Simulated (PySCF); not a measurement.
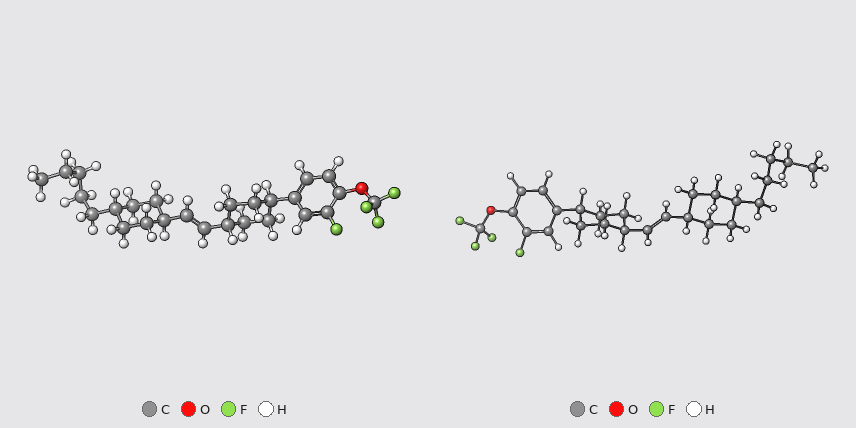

The same structure drawn twice, from different directions.

The computed structure is the end point of a GFN2-xTB optimisation. No frequency run is at hand to confirm it as a minimum.

Question: Give the formula.

Answer: C26H36F4O, 67 atoms: 26 carbon, 36 hydrogen, 4 fluorine and 1 oxygen.

Question: Name functional groups in it.

Answer: Among them: ether, alkene, C–F bond.

Question: Describe its rings.

Answer: Independent rings (smallest set): 3 of 6 members, 1 of them aromatic.

Question: Give a SMILES string for it.

Answer: CCCCC[C@H]1CC[C@H](/C=C/[C@H]2CC[C@H](c3ccc(OC(F)(F)F)c(F)c3)CC2)CC1

Cost: the TDDFT PBE/6-31G* run behind this (67 atoms in its input) took 88 s of wall time on 2 threads of Arm Neoverse N1, with a peak memory of 1.5 GiB. The host was shared with other jobs.
